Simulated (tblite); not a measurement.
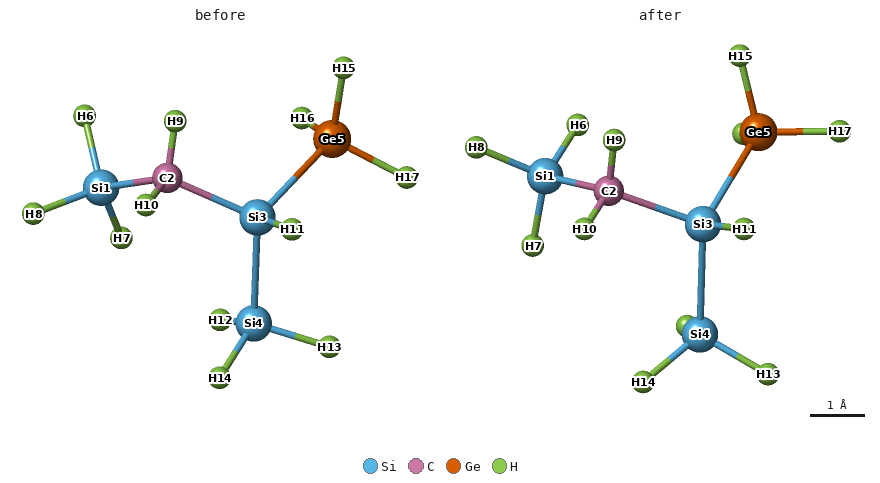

The structure of CH$_{12}$GeSi$_{3}$ before (left) and after (right) a relaxation, at one scale.

A ball-and-stick model, seen face on.

These are results of GFN2-xTB geometry optimisation, gas phase in tblite 0.8.0, not measurements. 

Q: Describe what moved and what it gained.

A: The energy falls by 12.5 kcal/mol in 168 geometry steps. The largest move after the best rigid fit is that of H8, 1.23 Å. Largest moves by element: H 1.23 Å, C 0.30 Å, Ge 0.29 Å, Si 0.24 Å. Among the contacts that change: Si3–Si4 2.218 → 2.322 Å, Si1–C2 1.831 → 1.900 Å, Ge5–H15 1.564 → 1.505 Å, Ge5–H17 1.564 → 1.505 Å. Among the angles between lasting bonds that change: Si3–Ge5–H17 107.3° → 115.6°, H16–Ge5–H17 109.6° → 102.0°, H15–Ge5–H17 109.0° → 102.2°. Among other motions, groups turn about Si1–C2 by about 50°, Si3–Si4 by about 25°, Si3–Ge5 by about 25°.

Timing: the GFN2-xTB geometry optimisation behind this (17 atoms in its input) took 2.5 s of wall time on one thread of Arm Neoverse N1, with a peak memory of 0.18 GiB. The host was shared with other jobs.
